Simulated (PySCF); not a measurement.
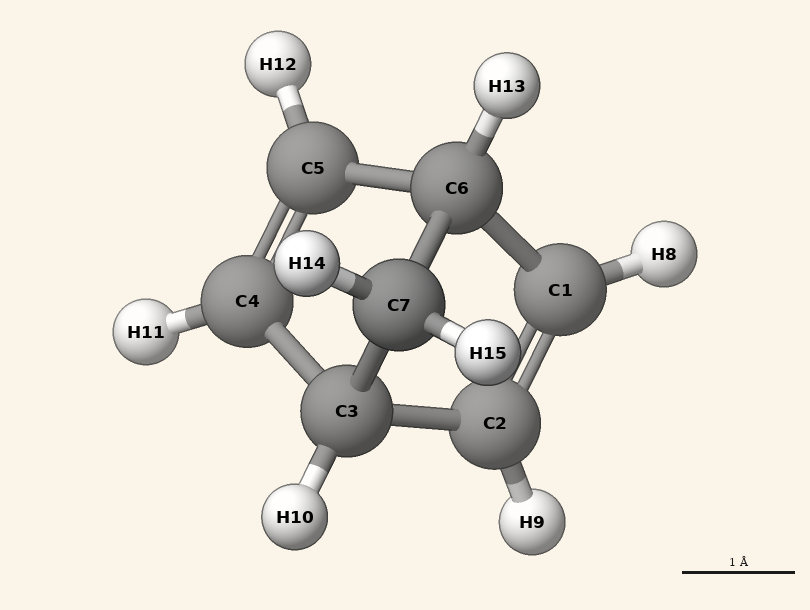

Atoms carry their numbers in the input. Computed geometry: PBE0-D3(BJ)/def2-SVP optimisation. No frequency run is at hand to confirm it as a minimum.

Give the bond lengths.

```
  bond  length (Å)   order
 C1–C2       1.336  double
 C1–C6       1.535  single
 C1–H8       1.091  single
 C2–C3       1.535  single
 C2–H9       1.091  single
 C3–C4       1.535  single
 C3–C7       1.548  single
C3–H10       1.098  single
 C4–C5       1.336  double
C4–H11       1.091  single
 C5–C6       1.535  single
C5–H12       1.091  single
 C6–C7       1.548  single
C6–H13       1.098  single
C7–H14       1.101  single
C7–H15       1.101  single
```

Time and hardware: the PBE0-D3(BJ)/def2-SVP geometry optimisation behind this (15 atoms in its input) took 32 s of wall time on one thread (processor not recorded).
